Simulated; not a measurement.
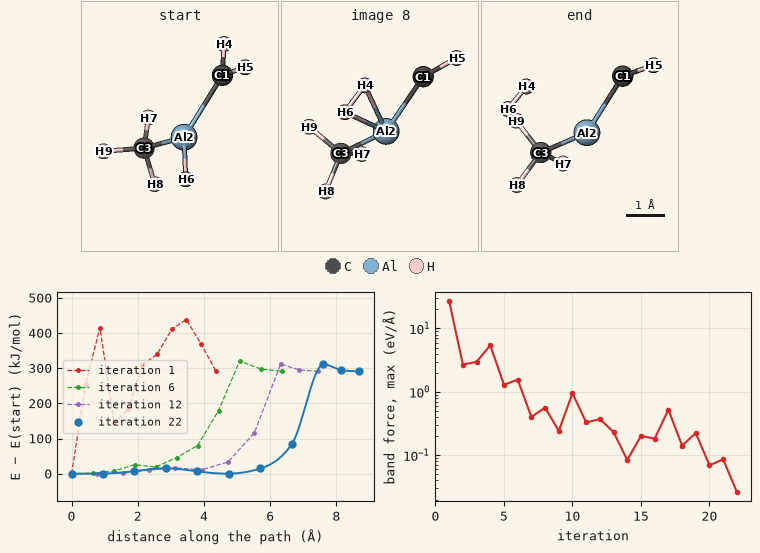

NEB run on C2H6Al (multiplicity 2). Images are numbered from 0 (start) to 10 (end). The plot follows the band through its iterations. The picture is a ball-and-stick view, seen from a free direction.

These are results of UKS PBE0-D4/cc-pVDZ, not measurements. Settings: 9 movable images; climbing image; force threshold 0.05 eV/Å; iteration limit 60; starting path through a guess of the saddle point.

### How did the profile develop, and is the result final?

The run is converged, with reservations. The band converged in 22 iterations. The largest component of the band force went from 27 to 0.026 eV/Å. The climbing image converged on the top of the path. Its vibrational analysis gives one imaginary mode (918i cm⁻¹), as a transition state must have. The first iteration put the highest image at 438.4 kJ/mol. The highest point, image 8, lies 310.9 kJ/mol above the start and 19.6 kJ/mol above the end; the end is at +291.3 kJ/mol relative to the start.

Wall time of the runs: PBE0-D4/cc-pVDZ vibrational analysis, 54 s; PBE0-D4/cc-pVDZ path search (9 atoms), 5.2 min. They ran on 2 threads of Intel Xeon Platinum 8488C (Sapphire Rapids). The times give a sense of scale, and aren't a controlled comparison. The hosts were shared, so the times are rough. The program was a development build.
